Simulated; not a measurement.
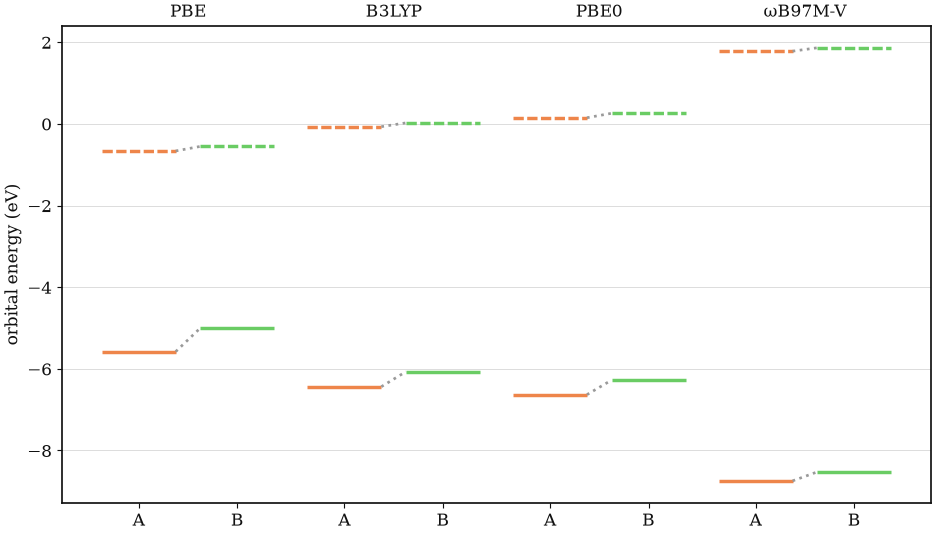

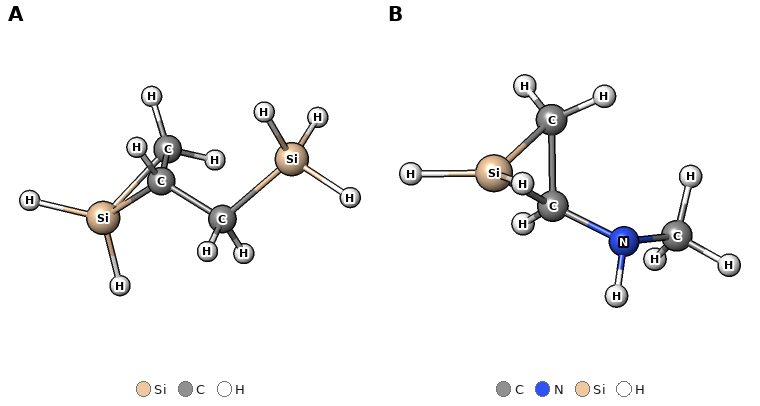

One change: A, C₃H₁₀Si₂ (SMILES [SiH3]C[C@H]1C[SiH2]1), becomes B, C₃H₉NSi (SMILES CN[C@@H]1C[SiH2]1). CH₅Si (bound through C) on C is replaced by CH₄N (bound through N). HOMO (solid) and LUMO (dashed) computed in def2-TZVPP at PBE0-D4/def2-TZVP geometries, both minima by their frequencies, gas phase. Empty levels above zero depend strongly on the basis.

Q: What does the change do to HOMO and LUMO?

A: PBE: the HOMO rises by 0.58 eV, the LUMO rises by 0.11 eV, and the separation goes from 4.91 to 4.45 eV. B3LYP: the HOMO rises by 0.37 eV, the LUMO rises by 0.09 eV, and the separation goes from 6.37 to 6.09 eV. PBE0: the HOMO rises by 0.36 eV, the LUMO rises by 0.11 eV, and the separation goes from 6.78 to 6.53 eV. ωB97M-V: the HOMO rises by 0.22 eV, the LUMO rises by 0.08 eV, and the separation goes from 10.53 to 10.39 eV.

Q: Do the functionals agree on the effect?

A: They agree on the direction for both levels; the HOMO shift lies between 0.22 and 0.58 eV and the LUMO shift between 0.08 and 0.11 eV, while the separations themselves differ by up to 5.9 eV between functionals.

Known limits of this run: one conformer of each flexible molecule.
